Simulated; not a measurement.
# Geometry relaxation of YCl3

- system: YCl3
- method: PBE/def2-SVP, RKS, core potentials def2-SVP

The geometry comes from this level: PBE0-D4/def2-TZVP. Figures and captions count atoms from 1; the log counts them from 0 in places.

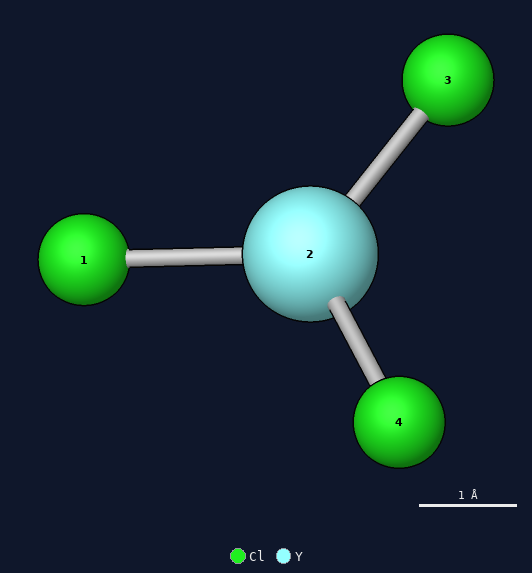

The structure as given in the input (ball-and-stick view, seen at an oblique angle; atoms are numbered from 1 in the order of the input). Sticks mark near contacts. Bond lengths as drawn: Cl–Y 2.43 Å.

### Input
```yaml
crystal:
  periodic: [false, false, false]
  atoms:
    - {symbol: Cl, position_ang: [-1.812390, -0.992790, 1.286260]}
    - {symbol: "Y", position_ang: [-0.000090, -0.000010, 0.000190]}
    - {symbol: Cl, position_ang: [2.291710, -0.738640, 0.355530]}
    - {symbol: Cl, position_ang: [-0.479250, 1.731440, -1.641970]}
basis:
  gaussian: {orbitals: def2-SVP}
hamiltonian: {xc: {name: PBE}}
relax: {f_tol: 0.002}
output: {orbitals: {seedname: orbitals}}
```

Launched with:
```bash
dft run job.yaml --threads 1 --pin off --max-ram 3480MiB --events-out events.jsonl --progress --plain --runs-dir runs
```

### The program's output
```
The last accepted step is kept in runs//last_step.txt (removed where the run ends without a failure and the disk answers)
Functional definition: PBE
  name "PBE"
  parameter kappa = 0.804
  parameter beta = 0.06672455060314922
  exchange = pbe_x(kappa = kappa, mu = beta*pi^2/3)
  correlation = pbe_c(beta = beta)
874 factors; their error is unknown
mean field evaluation 1: about -38589.6771 eV, gradient 2.3e1 eV
mean field evaluation 2: about -38587.0264 eV, gradient 3.9e1 eV
mean field evaluation 4: about -38591.0444 eV, gradient 1.3e0 eV
mean field evaluation 8: about -38591.0084 eV, gradient 9.4e-3 eV
mean field -38591.00843179 eV, -1418.1934019431 hartree, gradient 5.6e-5 eV, S^2 0.000000; 0 other end points of the search recorded, 0 dependent functions left out
the calculation of the forces begins
reference -38591.00849906 eV, -1418.1934044153 hartree; 31, 31 occupied and 54, 54 virtual orbitals, 874 factors
relax step   1: F+E_penalty+E_count = -38591.00843179 eV  Δ(F+E_penalty+E_count) = +0.000e0 eV  max|allowed force component| = 1.407e-1 eV/Å  Δτ_max = 0.0000 Å  (22 SCF iters, accepted)
these checks for a lower state are left out or cut short: starts, cluster_reference, orbital_swaps, neighbouring_geometries, increment
874 factors; their error is unknown
mean field evaluation 16: about -38591.0094 eV, gradient 5.0e-2 eV
mean field -38591.00941073 eV, -1418.1934379186 hartree, gradient 9.3e-6 eV, S^2 0.000000; 0 other end points of the search recorded, 0 dependent functions left out
the calculation of the forces begins
reference -38591.00947804 eV, -1418.1934403922 hartree; 31, 31 occupied and 54, 54 virtual orbitals, 874 factors
relax step   2: F+E_penalty+E_count = -38591.00941073 eV  Δ(F+E_penalty+E_count) = -9.789e-4 eV  max|allowed force component| = 1.051e-1 eV/Å  Δτ_max = 0.0188 Å  (25 SCF iters, accepted)
these checks for a lower state are left out or cut short: starts, cluster_reference, orbital_swaps, neighbouring_geometries, increment
874 factors; their error is unknown
mean field -38591.01078362 eV, -1418.1934883713 hartree, gradient 9.8e-6 eV, S^2 0.000000; 0 other end points of the search recorded, 0 dependent functions left out
the calculation of the forces begins
reference -38591.01085091 eV, -1418.1934908443 hartree; 31, 31 occupied and 54, 54 virtual orbitals, 874 factors
relax step   3: F+E_penalty+E_count = -38591.01078362 eV  Δ(F+E_penalty+E_count) = -1.373e-3 eV  max|allowed force component| = 2.243e-3 eV/Å  Δτ_max = 0.0084 Å  (26 SCF iters, accepted)
these checks for a lower state are left out or cut short: starts, cluster_reference, orbital_swaps, neighbouring_geometries, increment
874 factors; their error is unknown
mean field -38591.01078422 eV, -1418.1934883934 hartree, gradient 1.4e-5 eV, S^2 0.000000; 0 other end points of the search recorded, 0 dependent functions left out
the calculation of the forces begins
reference -38591.01085151 eV, -1418.1934908664 hartree; 31, 31 occupied and 54, 54 virtual orbitals, 874 factors
relax step   4: F+E_penalty+E_count = -38591.01078422 eV  Δ(F+E_penalty+E_count) = -5.997e-7 eV  max|allowed force component| = 3.898e-5 eV/Å  Δτ_max = 0.0002 Å  (16 SCF iters, accepted)
874 factors; their error is unknown
mean field evaluation 32: about -38591.0516 eV, gradient 5.0e-2 eV
```

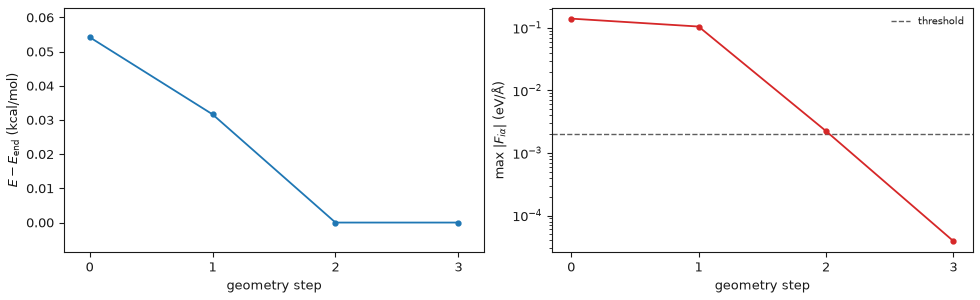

Progress of the relaxation, step by step (the first geometry is step 0 here and step 1 in the log). The energy falls by 0.05 kcal/mol in 3 geometry steps. The largest force component goes from 0.14 to under 0.0001 eV/Å. The largest moves after the best rigid fit, 0.011 Å, are those of Cl1, Cl3 and Cl4. Y stays in place. Among the contacts that change: Cl1–Y2 2.434 → 2.444 Å. (Atoms are counted from 1 in the order of the input.)

```
mean field -38591.01078422 eV, -1418.1934883933 hartree, gradient 1.6e-5 eV, S^2 0.000000; 1 other end points of the search recorded, 0 dependent functions left out
the calculation of the forces begins
reference -38591.01085151 eV, -1418.1934908664 hartree; 31, 31 occupied and 54, 54 virtual orbitals, 874 factors
Total energy: -38591.01085151 eV, -1418.1934908664 hartree
Atom 0 at    -1.820075    -0.997052     1.291779 Å, force     0.000022     0.000017    -0.000007 eV/Å
Atom 1 at     0.000020     0.000069     0.000055 Å, force    -0.000028    -0.000039     0.000005 eV/Å
Atom 2 at     2.301604    -0.742038     0.357285 Å, force     0.000016    -0.000004     0.000014 eV/Å
Atom 3 at    -0.481569     1.739020    -1.649109 Å, force    -0.000010     0.000026    -0.000011 eV/Å
Dipole moment:     0.000028     0.000119     0.000107 e Å
```

### Trajectory as extended XYZ (Å, eV, eV/Å), 4 frames, from step=1 to step=4
```
4
Properties=species:S:1:pos:R:3:forces:R:3 step=1 energy=-38591.00843
Cl   -1.8124   -0.9928    1.2863   -0.1116  -0.0612   0.0793
Y    -0.0001    0.0000    0.0002    0.0006   0.0005  -0.0006
Cl    2.2917   -0.7386    0.3555    0.1407  -0.0456   0.0220
Cl   -0.4793    1.7314   -1.6420   -0.0296   0.1063  -0.1007
4
Properties=species:S:1:pos:R:3:forces:R:3 step=2 energy=-38591.00941
Cl   -1.8262   -1.0004    1.2961    0.0835   0.0457  -0.0592
Y     0.0000    0.0001    0.0001   -0.0003  -0.0003   0.0002
Cl    2.3093   -0.7445    0.3584   -0.1051   0.0338  -0.0162
Cl   -0.4831    1.7448   -1.6546    0.0219  -0.0793   0.0752
4
Properties=species:S:1:pos:R:3:forces:R:3 step=3 energy=-38591.01078
Cl   -1.8200   -0.9970    1.2917   -0.0017  -0.0009   0.0012
Y     0.0000    0.0001    0.0001   -0.0001  -0.0001   0.0001
Cl    2.3014   -0.7420    0.3572    0.0022  -0.0007   0.0004
Cl   -0.4815    1.7389   -1.6490   -0.0005   0.0017  -0.0016
4
Properties=species:S:1:pos:R:3:forces:R:3 step=4 energy=-38591.01078
Cl   -1.8201   -0.9971    1.2918    0.0000   0.0000   0.0000
Y     0.0000    0.0001    0.0001    0.0000   0.0000   0.0000
Cl    2.3016   -0.7420    0.3573    0.0000   0.0000   0.0000
Cl   -0.4816    1.7390   -1.6491    0.0000   0.0000   0.0000
```

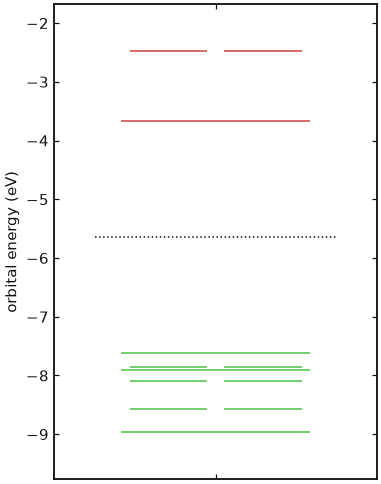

Orbital energies near the frontier; the dotted line parts filled from empty levels, and levels within 0.02 eV of each other stand side by side. Highest filled −7.62 eV, lowest empty −3.66 eV, 3.96 eV apart.

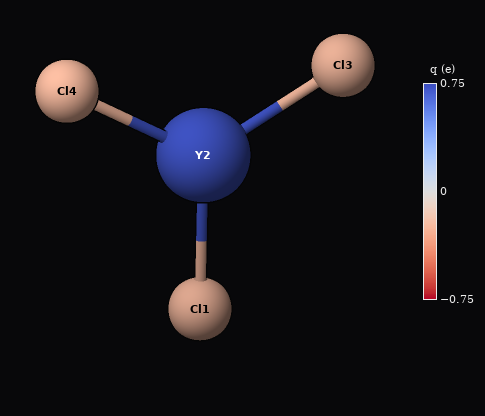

Mulliken charges, as the colour of each atom (ball-and-stick view, seen at a tilt; atoms are numbered from 1 in the order of the input). By element: Cl −0.24 and Y +0.72 e.

### Results in brief

```tsv
quantity	value
outcome	converged
total energy	−1418.193491 hartree
basis functions	85
largest force	0.000 eV/Å
SCF solution under orbital rotations	stable
HOMO	−7.62 eV
LUMO	−3.66 eV
dipole moment	0.00 D
hardware	1 thread of Arm Neoverse V2, 24 GiB of memory available, shared host
wall time	12 s
peak memory	0.16 GiB
```
